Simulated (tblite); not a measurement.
# Single-point calculation of C$_{3}$H$_{9}$OSSi (charge −1)

System: C$_{3}$H$_{9}$OSSi, charge −1, SMILES COC[SiH-]SC.
Method: IPEA1-xTB, R-SCC (tblite 0.8.0).

The geometry comes from this level: GFN2-xTB.

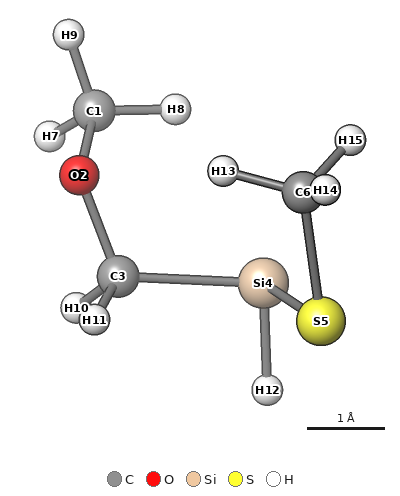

*The structure (ball-and-stick view, seen at a tilt; atoms are numbered from 1 in the order of the input).*

Bond lengths as drawn: C–H 1.09 to 1.11 Å, C–O 1.39 to 1.44 Å, C–S 1.81 Å, C–Si 1.93 Å, H–Si 1.48 Å and S–Si 2.24 Å.

### Input (calc.py)
```python
"""IPEA1-xTB single point"""
import json
import numpy as np
from tblite.interface import Calculator

symbols = ["C", "O", "C", "Si", "S", "C", "H", "H", "H", "H", "H", "H", "H", "H", "H"]
numbers = np.array([6, 8, 6, 14, 16, 6, 1, 1, 1, 1, 1, 1, 1, 1, 1])
positions = np.array([
    [0.301730, -1.497330, 1.565380],
    [0.843990, -0.269320, 1.207210],
    [1.285080, -0.251950, -0.164170],
    [-0.112470, -0.543380, -1.464160],
    [-0.635760, 1.566360, -1.999490],
    [-1.554310, 1.840180, -0.465770],
    [1.065470, -2.294230, 1.535720],
    [-0.507940, -1.777080, 0.874430],
    [-0.079180, -1.400670, 2.584310],
    [2.066890, -1.028330, -0.272720],
    [1.771530, 0.724170, -0.268080],
    [0.760030, -0.754020, -2.646270],
    [-0.893750, 1.678820, 0.385050],
    [-1.922280, 2.865660, -0.457080],
    [-2.389040, 1.141110, -0.414360],
]) / 0.529177210903  # angstrom to bohr

calc = Calculator("IPEA1-xTB", numbers, positions, charge=-1, uhf=0)
calc.set("accuracy", 10)
sp = calc.singlepoint()

print(f"E(total): {sp.get('energy') * 627.5095:.8f} kcal/mol")
eps = np.atleast_2d(sp.get("orbital-energies")) * 27.211386
occ = np.atleast_2d(sp.get("orbital-occupations"))
filled = occ.sum(axis=0) if eps.shape[0] == 1 else occ[0]
homo = np.nonzero(filled > 0.5)[0].max()
print("  MO   occupation   energy/eV")
for i in range(max(0, homo - 4), min(eps.shape[1], homo + 5)):
    print(f"{i + 1:4d} {filled[i]:10.4f} {eps[0, i]:12.4f}")
mu = sp.get("dipole") * 2.541746
print(f"|mu|: {np.linalg.norm(mu):.4f} D, components " + " ".join(f"{c:.4f}" for c in mu))
q = sp.get("charges")
print("Charges:", " ".join(f"{s}{i + 1}={c:+.4f}" for i, (s, c) in enumerate(zip(symbols, q))))
out = {k: np.asarray(sp.get(k)).tolist() for k in ("energy", "gradient", "charges", "dipole", "orbital-energies", "orbital-occupations")}
out.update(symbols=symbols, positions=(positions * 0.529177210903).tolist())
json.dump(out, open("results.json", "w"))
```

Run on 1 thread of Arm Neoverse V2, 24 GiB of memory available, shared host.

Launch command:
```bash
python calc.py
```

### Output
```
------------------------------------------------------------
  cycle        total energy    energy error   density error
------------------------------------------------------------
      1     -22.79482503463  -2.3032694E+01   4.0883477E-01
      2     -22.88200349429  -8.7178460E-02   2.8227566E-01
      3     -22.83667316109   4.5330333E-02   1.3005660E-01
      4     -22.93445863017  -9.7785469E-02   1.4934099E-02
      5     -22.93480199364  -3.4336346E-04   8.0106581E-03
      6     -22.93524791823  -4.4592460E-04   1.8684710E-03
      7     -22.93524904806  -1.1298272E-06   1.3029401E-03
      8     -22.93525207307  -3.0250045E-06   5.9555244E-04
      9     -22.93525270389  -6.3082595E-07   1.3428480E-04
------------------------------------------------------------

 total:                                   0.008 sec
E(total): -14392.08895659 kcal/mol
  MO   occupation   energy/eV
  15     2.0000      -9.4414
  16     2.0000      -8.3969
  17     2.0000      -7.8827
  18     2.0000      -7.4167
  19     2.0000      -5.8640
  20     0.0000      -2.7568
  21     0.0000      -2.4131
  22     0.0000      -1.3973
  23     0.0000      -1.1296
|mu|: 7.2831 D, components 1.3892 -0.2729 7.1442
Charges: C1=+0.0327 O2=-0.2846 C3=+0.0094 Si4=-0.4363 S5=-0.2676 C6=-0.0249 H7=+0.0052 H8=-0.0020 H9=+0.0124 H10=+0.0030 H11=+0.0233 H12=-0.1041 H13=+0.0198 H14=+0.0071 H15=+0.0067
```

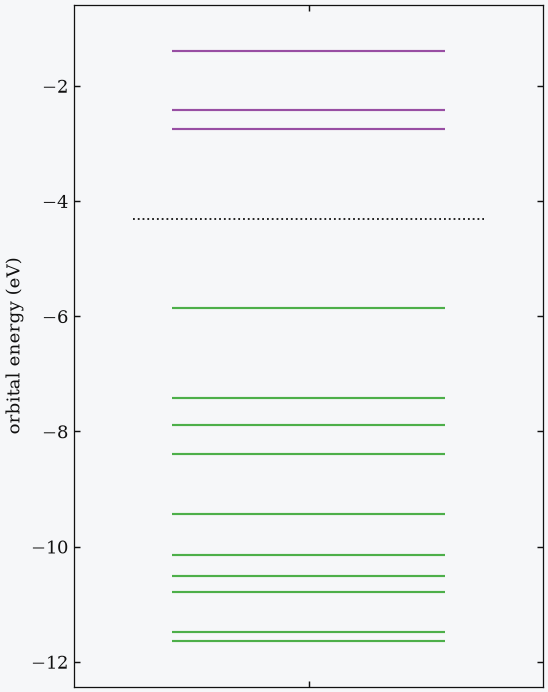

*Orbital energies near the frontier; the dotted line parts filled from empty levels, and levels within 0.02 eV of each other stand side by side.*

Highest filled −5.86 eV, lowest empty −2.76 eV, 3.10 eV apart.

### Key numbers

```json
{"quantity": "outcome", "value": "converged"}
{"quantity": "total energy", "value": "−22.935253 hartree"}
{"quantity": "basis functions", "value": "56"}
{"quantity": "largest force", "value": "1.956 eV/Å"}
{"quantity": "HOMO", "value": "−5.86 eV"}
{"quantity": "LUMO", "value": "−2.76 eV"}
{"quantity": "peak memory", "value": "0.069 GiB"}
```

### Remarks

Settings chosen away from the usual ones: accuracy. These settings are looser than, or depart from, a standard set-up, so the numbers are not reference values for this system.

Time and hardware: the tblite run behind this (15 atoms in its input) took 0.12 s on one thread of Arm Neoverse V2. The machine was shared, so the time is rough.
